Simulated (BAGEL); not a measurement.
# B3LYP/6-31G(d) (density fitting with qzvpp-jkfit, spherical functions) run of GeH3SCl (SMILES [SH][GeH2][Cl])

Aim: the energy change on altering one bond length of GeH3SCl at B3LYP/6-31G* (density fitting with qzvpp-jkfit, spherical functions), from 2 runs. 

The results are computed with BAGEL 1.2.2.

## Step 1: The structure to begin with

GeH3SCl has 6 atoms, charge 0, and is taken as a singlet. As SMILES, `[SH][GeH2][Cl]`. The coordinates come from a PBE0-D4/def2-TZVP relaxation. This is one conformer, not always the lowest.

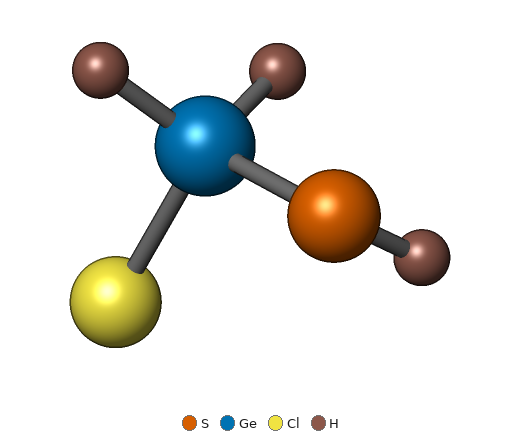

The structure, seen from a chosen angle (sulfur orange, germanium blue, chlorine yellow, hydrogen brown).

## Step 2: A single-point energy at B3LYP/6-31G(d) (density fitting with qzvpp-jkfit, spherical functions)

input.json reads:

```json
{ "bagel" : [

{
  "title" : "molecule",
  "basis" : "6-31gs.json",
  "df_basis" : "qzvpp-jkfit",
  "angstrom" : true,
  "geometry" : [
    { "atom" : "S", "xyz" : [   -1.173700,   -1.328000,   -0.086900 ] },
    { "atom" : "Ge", "xyz" : [    0.432700,    0.138800,    0.275500 ] },
    { "atom" : "Cl", "xyz" : [   -0.360100,    2.143100,    0.341600 ] },
    { "atom" : "H", "xyz" : [   -1.332800,   -0.975800,   -1.373400 ] },
    { "atom" : "H", "xyz" : [    1.461900,    0.131100,   -0.858600 ] },
    { "atom" : "H", "xyz" : [    1.014100,   -0.173200,    1.655700 ] }
  ]
},
{
  "title" : "ks",
  "xc_func" : "b3lyp"
},
{
  "title" : "print",
  "file" : "orbitals.molden",
  "orbitals" : true
}

]}
```

The basis set 6-31G* is read from a file made from the Basis Set Exchange's data (not shown).

Launch:

```
$ BAGEL_NUM_THREADS=1 BAGEL input.json > input.out
```

Output:

```text
* using 1 threads per process

  ===============================================================
  ===============================================================

  *** Geometry ***

  { "atom" : "S", "xyz" : [     -2.217972,     -2.509556,     -0.164217 ] },
  { "atom" : "Ge", "xyz" : [      0.817684,      0.262294,      0.520620 ] },
  { "atom" : "Cl", "xyz" : [     -0.680490,      4.049872,      0.645530 ] },
  { "atom" : "H", "xyz" : [     -2.518627,     -1.843995,     -2.595350 ] },
  { "atom" : "H", "xyz" : [      2.762591,      0.247743,     -1.622519 ] },
  { "atom" : "H", "xyz" : [      1.916371,     -0.327301,      3.128820 ] },

  Number of auxiliary basis functions:      576

  Since a DF basis is specified, we compute 2- and 3-index integrals:
    o Being stored without compression. Storage requirement is 0.025 GB

  Number of basis functions:       74
  Number of electrons      :       68

    * METHOD: MOLECULE                             0.61

  *** Kohn-Sham DFT ***

    * Removing 10042 points whose weight is below 1.00e-10
    * Grid points: 79394

  === Nuclear Repulsion ===
   345.7382606894

       - DIIS with orbital gradients will be used.

  === KS iteration (b3lyp / 6-31gs.json) ===
      0      -2846.12922938          0.13207285           0.52
      1      -2634.06698659          0.19197560           0.50
      2      -2694.69211310          0.09273821           0.50
      3      -2772.17677398          0.20241226           0.50
      4      -2813.59394639          0.15411924           0.50
      5      -2815.44936413          0.14589837           0.50
      6      -2815.81687693          0.14655987           0.50
      7      -2820.32435243          0.15981800           0.50
      8      -2707.11819633          0.14976707           0.50
      9      -2925.32818189          0.13607875           0.50
     10      -2931.50910071          0.06687944           0.50
     11      -2936.24450410          0.05068377           0.50
     12      -2934.34644796          0.05009810           0.50
     13      -2936.82324992          0.01891956           0.50
     14      -2936.92299541          0.00978319           0.51
     15      -2937.00501294          0.00130372           0.50
     16      -2937.00570951          0.00057139           0.50
     17      -2937.00591313          0.00026210           0.50
     18      -2937.00596663          0.00003003           0.50
     19      -2937.00596696          0.00002195           0.50
     20      -2937.00596724          0.00001063           0.50
     21      -2937.00596730          0.00000067           0.50
     22      -2937.00596730          0.00000040           0.50
     23      -2937.00596730          0.00000010           0.50
     24      -2937.00596730          0.00000005           0.50
     25      -2937.00596730          0.00000001           0.50
    * SCF iteration converged.

    * Permanent dipole moment:
           (   -0.511280,     0.426417,     0.327622) a.u.

    * METHOD: KS                                  13.55

    * METHOD: PRINT                                0.03

  ===============================================================
```

Run time: 14 s. Hardware: 1 thread of Arm Neoverse N1, shared host; peak memory 0.35 GiB.

## Step 3: The distorted shape at the same level

dft.json reads:

```json
{ "bagel": [

{
  "title": "molecule",
  "basis": "6-31gs.json",
  "df_basis": "qzvpp-jkfit",
  "angstrom": "true",
  "geometry": [
    { "atom": "S", "xyz": [   -1.348137,   -1.234391,   -0.501001 ] },
    { "atom": "Ge", "xyz": [    0.258263,    0.232409,   -0.138601 ] },
    { "atom": "Cl", "xyz": [   -0.534537,    2.236709,   -0.072501 ] },
    { "atom": "H", "xyz": [   -1.507237,   -0.882191,   -1.787501 ] },
    { "atom": "H", "xyz": [    1.287463,    0.224709,   -1.272701 ] },
    { "atom": "H", "xyz": [    1.014100,   -0.173200,    1.655700 ] }
  ]
},
{
  "title": "ks",
  "xc_func": "b3lyp"
},
{
  "title": "print",
  "file": "orbitals.molden",
  "orbitals": "true"
}

]}
```

The basis set 6-31G* is read from a file made from the Basis Set Exchange's data (not shown).

Launch:

```
$ BAGEL_NUM_THREADS=1 BAGEL dft.json > dft.out
```

Output:

```text
* using 1 threads per process

  ===============================================================
  ===============================================================

  *** Geometry ***

  { "atom" : "S", "xyz" : [     -2.547610,     -2.332661,     -0.946755 ] },
  { "atom" : "Ge", "xyz" : [      0.488046,      0.439189,     -0.261918 ] },
  { "atom" : "Cl", "xyz" : [     -1.010129,      4.226767,     -0.137007 ] },
  { "atom" : "H", "xyz" : [     -2.848265,     -1.667099,     -3.377887 ] },
  { "atom" : "H", "xyz" : [      2.432952,      0.424638,     -2.405056 ] },
  { "atom" : "H", "xyz" : [      1.916371,     -0.327301,      3.128820 ] },

  Number of auxiliary basis functions:      576

  Since a DF basis is specified, we compute 2- and 3-index integrals:
    o Being stored without compression. Storage requirement is 0.025 GB

  Number of basis functions:       74
  Number of electrons      :       68

    * METHOD: MOLECULE                             0.61

  *** Kohn-Sham DFT ***

    * Removing 9734 points whose weight is below 1.00e-10
    * Grid points: 79702

  === Nuclear Repulsion ===
   342.5447004176

       - DIIS with orbital gradients will be used.

  === KS iteration (b3lyp / 6-31gs.json) ===
      0      -2851.31565643          0.14145598           0.53
      1      -2642.60117040          0.21150848           0.51
      2      -2740.84580686          0.14591359           0.51
      3      -2889.38328911          0.10676035           0.50
      4      -2906.77532934          0.13192002           0.51
      5      -2936.53517484          0.02343582           0.51
      6      -2936.86057680          0.01500672           0.51
      7      -2936.86381684          0.01304969           0.51
      8      -2936.97003596          0.00098521           0.51
      9      -2936.97068983          0.00044983           0.51
     10      -2936.97079980          0.00009291           0.51
     11      -2936.97080485          0.00002588           0.51
     12      -2936.97080535          0.00001374           0.51
     13      -2936.97080550          0.00000246           0.51
     14      -2936.97080550          0.00000038           0.52
     15      -2936.97080550          0.00000019           0.52
     16      -2936.97080550          0.00000004           0.51
     17      -2936.97080550          0.00000001           0.51
     18      -2936.97080550          0.00000000           0.51
    * SCF iteration converged.

    * Permanent dipole moment:
           (   -0.370192,     0.358242,     0.568733) a.u.

    * METHOD: KS                                  10.18

    * METHOD: PRINT                                0.03

  ===============================================================
```

Wall time 11 s (1 thread of Arm Neoverse N1, shared host); peak memory 0.35 GiB.

## Step 4: Results

Level: B3LYP/6-31G* (density fitting with qzvpp-jkfit, spherical functions).

| quantity | value |
| --- | --- |
| first shape: total energy | -2937.00597 Eh |
| first shape: dipole moment | 1.89 D |
| first shape: HOMO energy | -7.48 eV |
| first shape: LUMO energy | -0.76 eV |
| first shape: HOMO–LUMO gap | 6.72 eV |
| distorted shape: total energy | -2936.97081 Eh |
| distorted shape: dipole moment | 1.95 D |
| distorted shape: HOMO energy | -7.60 eV |
| distorted shape: LUMO energy | -1.61 eV |
| distorted shape: HOMO–LUMO gap | 5.99 eV |
| energy change with the Ge2–H6 bond stretched from 1.530 to 1.989 Å | 0.957 eV |

With the Ge2–H6 bond stretched from 1.530 to 1.989 Å the energy rises by 0.96 eV (22.1 kcal/mol). The first shape isn't relaxed at this level, so the change isn't measured from a minimum.
